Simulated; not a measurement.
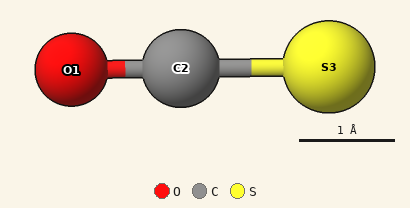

Fig. 1: The starting structure (ball-and-stick view, seen at a tilt; atoms are numbered from 1 in the order of the input). Bond lengths as drawn: C–O 1.15 Å and C–S 1.56 Å.

Geometry relaxation of COS

- system: COS, SMILES O=C=S
- method: HF/3-21G, RHF

The geometry comes from this level: PBE0-D4/def2-TZVP. Figures and captions count atoms from 1; the log counts them from 0 in places.

The input:
```yaml
crystal:
  periodic: [false, false, false]
  atoms:
    - {symbol: O, position_ang: [0.921990, 0.684410, 0.582150]}
    - {symbol: C, position_ang: [0.096740, 0.071800, 0.061080]}
    - {symbol: S, position_ang: [-1.018720, -0.756210, -0.643230]}
basis:
  gaussian: {orbitals: 3-21G.json}
magnetization: {spin_polarized: false}
hamiltonian: {xc: hf}
relax: {f_tol: 0.002}
output: {orbitals: {seedname: orbitals}}
```

Run on 1 thread of Arm Neoverse V1, 24 GiB of memory available, shared host.

Launch command:
```bash
dft run input.yaml --threads 1 --pin off --max-ram 3480MiB --events-out events.jsonl --progress --plain --runs-dir runs
```

The program's output:
```
The last accepted step is kept in runs//last_step.txt (removed where the run ends without a failure and the disk answers)
Functional definition: HF
  name "HF"
  exchange = exact_x
  correlation = 0
386 factors; integrals over basis functions are off by at most 9.7e-5 eV
mean field evaluation 1: about -13812.1810 eV, gradient 3.0e1 eV
mean field evaluation 2: about -13812.1880 eV, gradient 3.0e1 eV
mean field evaluation 4: about -13814.2086 eV, gradient 2.5e0 eV
mean field evaluation 8: about -13814.2317 eV, gradient 3.7e-5 eV
mean field -13814.23167550 eV, -507.6636504521 hartree, gradient 2.9e-5 eV, S^2 0.000000; 0 other end points of the search recorded, 0 dependent functions left out
the calculation of the forces begins
reference -13814.23167550 eV, -507.6636504521 hartree; 15, 15 occupied and 16, 16 virtual orbitals, 386 factors
relax step   1: F+E_penalty+E_count = -13814.23167550 eV  Δ(F+E_penalty+E_count) = +0.000e0 eV  max|allowed force component| = 2.680e0 eV/Å  Δτ_max = 0.0000 Å  (33 SCF iters, accepted)
these checks for a lower state are left out or cut short: starts, cluster_reference, orbital_swaps, neighbouring_geometries, increment
386 factors; integrals over basis functions are off by at most 9.7e-5 eV
mean field evaluation 16: about -13814.2972 eV, gradient 2.7e-5 eV
mean field -13814.29720369 eV, -507.6660585685 hartree, gradient 6.8e-6 eV, S^2 0.000000; 0 other end points of the search recorded, 0 dependent functions left out
the calculation of the forces begins
reference -13814.29720369 eV, -507.6660585685 hartree; 15, 15 occupied and 16, 16 virtual orbitals, 386 factors
relax step   2: F+E_penalty+E_count = -13814.29720369 eV  Δ(F+E_penalty+E_count) = -6.553e-2 eV  max|allowed force component| = 1.243e0 eV/Å  Δτ_max = 0.0162 Å  (27 SCF iters, accepted)
these checks for a lower state are left out or cut short: starts, cluster_reference, orbital_swaps, neighbouring_geometries, increment
386 factors; integrals over basis functions are off by at most 9.7e-5 eV
mean field -13814.32565060 eV, -507.6671039732 hartree, gradient 8.3e-5 eV, S^2 0.000000; 0 other end points of the search recorded, 0 dependent functions left out
the calculation of the forces begins
reference -13814.32565060 eV, -507.6671039732 hartree; 15, 15 occupied and 16, 16 virtual orbitals, 386 factors
relax step   3: F+E_penalty+E_count = -13814.32565060 eV  Δ(F+E_penalty+E_count) = -2.845e-2 eV  max|allowed force component| = 4.442e-1 eV/Å  Δτ_max = 0.0274 Å  (26 SCF iters, accepted)
these checks for a lower state are left out or cut short: starts, cluster_reference, orbital_swaps, neighbouring_geometries, increment
386 factors; integrals over basis functions are off by at most 9.6e-5 eV
mean field evaluation 32: about -13814.3259 eV, gradient 1.7e-5 eV
mean field -13814.32587663 eV, -507.6671122797 hartree, gradient 1.7e-5 eV, S^2 0.000000; 0 other end points of the search recorded, 0 dependent functions left out
the calculation of the forces begins
reference -13814.32587663 eV, -507.6671122797 hartree; 15, 15 occupied and 16, 16 virtual orbitals, 386 factors
relax step   4: F+E_penalty+E_count = -13814.32587663 eV  Δ(F+E_penalty+E_count) = -2.260e-4 eV  max|allowed force component| = 4.208e-1 eV/Å  Δτ_max = 0.0065 Å  (27 SCF iters, accepted)
these checks for a lower state are left out or cut short: starts, cluster_reference, orbital_swaps, neighbouring_geometries, increment
386 factors; integrals over basis functions are off by at most 9.6e-5 eV
mean field -13814.32723367 eV, -507.6671621501 hartree, gradient 1.7e-5 eV, S^2 0.000000; 0 other end points of the search recorded, 0 dependent functions left out
the calculation of the forces begins
reference -13814.32723367 eV, -507.6671621501 hartree; 15, 15 occupied and 16, 16 virtual orbitals, 386 factors
relax step   5: F+E_penalty+E_count = -13814.32723367 eV  Δ(F+E_penalty+E_count) = -1.357e-3 eV  max|allowed force component| = 2.777e-3 eV/Å  Δτ_max = 0.0031 Å  (28 SCF iters, accepted)
these checks for a lower state are left out or cut short: starts, cluster_reference, orbital_swaps, neighbouring_geometries, increment
386 factors; integrals over basis functions are off by at most 9.6e-5 eV
mean field -13814.32723373 eV, -507.6671621523 hartree, gradient 1.6e-5 eV, S^2 0.000000; 0 other end points of the search recorded, 0 dependent functions left out
the calculation of the forces begins
reference -13814.32723373 eV, -507.6671621523 hartree; 15, 15 occupied and 16, 16 virtual orbitals, 386 factors
relax step   6: F+E_penalty+E_count = -13814.32723373 eV  Δ(F+E_penalty+E_count) = -6.046e-8 eV  max|allowed force component| = 1.378e-4 eV/Å  Δτ_max = 0.0000 Å  (17 SCF iters, accepted)
```

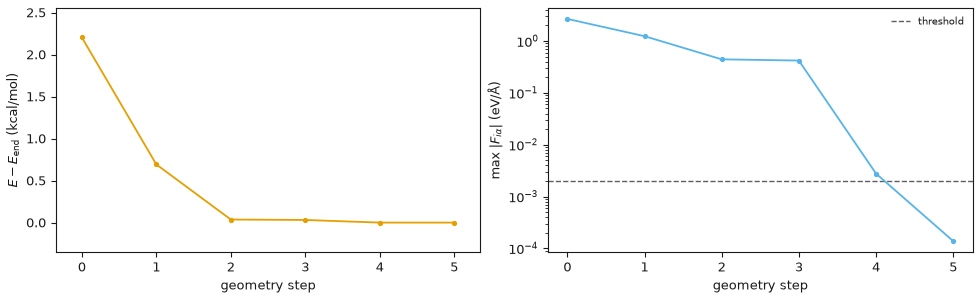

Fig. 2: Progress of the relaxation, step by step (the first geometry is step 0 here and step 1 in the log).

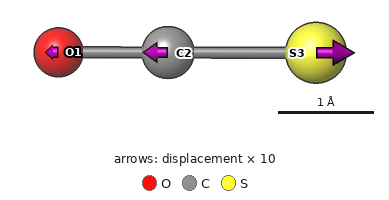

Fig. 3: The starting structure with the displacements as pink arrows, magnified 10 times (ball-and-stick view, seen at a tilt). The two geometries are laid on each other by the best rigid fit. The atom that moves furthest after the best rigid fit is S3 (0.042 Å). Largest moves by element: S 0.042 Å, C 0.027 Å, O 0.015 Å. Distances before and after: C2–S3 1.558 → 1.626 Å, O1–C2 1.152 → 1.140 Å. The energy falls by 2.20 kcal/mol in 5 geometry steps. Largest force component: 2.7 eV/Å at the start, 0.00014 eV/Å at the end. (Atoms are counted from 1 in the order of the input.)

```
386 factors; integrals over basis functions are off by at most 9.6e-5 eV
mean field -13814.32723373 eV, -507.6671621523 hartree, gradient 1.6e-5 eV, S^2 0.000000; 1 other end points of the search recorded, 0 dependent functions left out
the calculation of the forces begins
reference -13814.32723373 eV, -507.6671621523 hartree; 15, 15 occupied and 16, 16 virtual orbitals, 386 factors
Total energy: -13814.32723373 eV, -507.6671621523 hartree
Atom 0 at     0.932423     0.692150     0.588737 Å, force     0.000138     0.000098     0.000087 eV/Å
Atom 1 at     0.116212     0.086263     0.073375 Å, force    -0.000101    -0.000067    -0.000063 eV/Å
Atom 2 at    -1.048625    -0.778413    -0.662113 Å, force    -0.000037    -0.000030    -0.000023 eV/Å
Dipole moment:     0.072926     0.054134     0.046046 e Å
```

Trajectory as extended XYZ (Å, eV, eV/Å), 6 frames, from step=1 to step=6:
```
3
Properties=species:S:1:pos:R:3:forces:R:3 step=1 energy=-13814.23168
O     0.9220    0.6844    0.5821   -0.6711  -0.4983  -0.4237
C     0.0967    0.0718    0.0611    2.6797   1.9893   1.6920
S    -1.0187   -0.7562   -0.6432   -2.0086  -1.4911  -1.2683
3
Properties=species:S:1:pos:R:3:forces:R:3 step=2 energy=-13814.29720
O     0.9248    0.6865    0.5840   -0.1523  -0.1131  -0.0962
C     0.1055    0.0783    0.0666    1.2433   0.9231   0.7851
S    -1.0303   -0.7648   -0.6505   -1.0910  -0.8099  -0.6889
3
Properties=species:S:1:pos:R:3:forces:R:3 step=3 energy=-13814.32565
O     0.9349    0.6940    0.5903   -0.4442  -0.3298  -0.2805
C     0.1151    0.0854    0.0726    0.4094   0.3039   0.2585
S    -1.0499   -0.7794   -0.6629    0.0348   0.0258   0.0220
3
Properties=species:S:1:pos:R:3:forces:R:3 step=4 energy=-13814.32588
O     0.9302    0.6905    0.5873    0.4208   0.3124   0.2657
C     0.1173    0.0871    0.0741   -0.3956  -0.2937  -0.2498
S    -1.0475   -0.7776   -0.6614   -0.0252  -0.0187  -0.0159
3
Properties=species:S:1:pos:R:3:forces:R:3 step=5 energy=-13814.32723
O     0.9324    0.6922    0.5887   -0.0028  -0.0021  -0.0018
C     0.1162    0.0863    0.0734    0.0025   0.0019   0.0016
S    -1.0486   -0.7784   -0.6621    0.0002   0.0002   0.0001
3
Properties=species:S:1:pos:R:3:forces:R:3 step=6 energy=-13814.32723
O     0.9324    0.6922    0.5887    0.0001   0.0001   0.0001
C     0.1162    0.0863    0.0734   -0.0001  -0.0001  -0.0001
S    -1.0486   -0.7784   -0.6621    0.0000   0.0000   0.0000
```

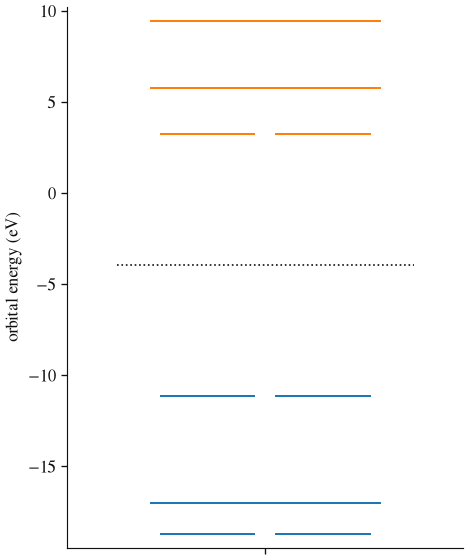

Fig. 4: Orbital energies near the frontier; the dotted line parts filled from empty levels, and levels within 0.02 eV of each other stand side by side. Highest filled −11.15 eV, lowest empty 3.21 eV, 14.36 eV apart.

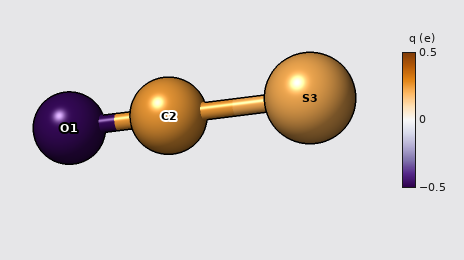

Fig. 5: Mulliken charges, as the colour of each atom (ball-and-stick view, seen at a tilt; atoms are numbered from 1 in the order of the input). By element: O −0.48, C +0.26 and S +0.22 e.

Key numbers:

```csv
quantity,value
outcome,converged
total energy,−507.667162 hartree
basis functions,31
largest force,0.000 eV/Å
SCF solution under orbital rotations,stable
HOMO,−11.15 eV
LUMO,3.21 eV
dipole moment,0.49 D
wall time,1.8 s
peak memory,0.087 GiB
```
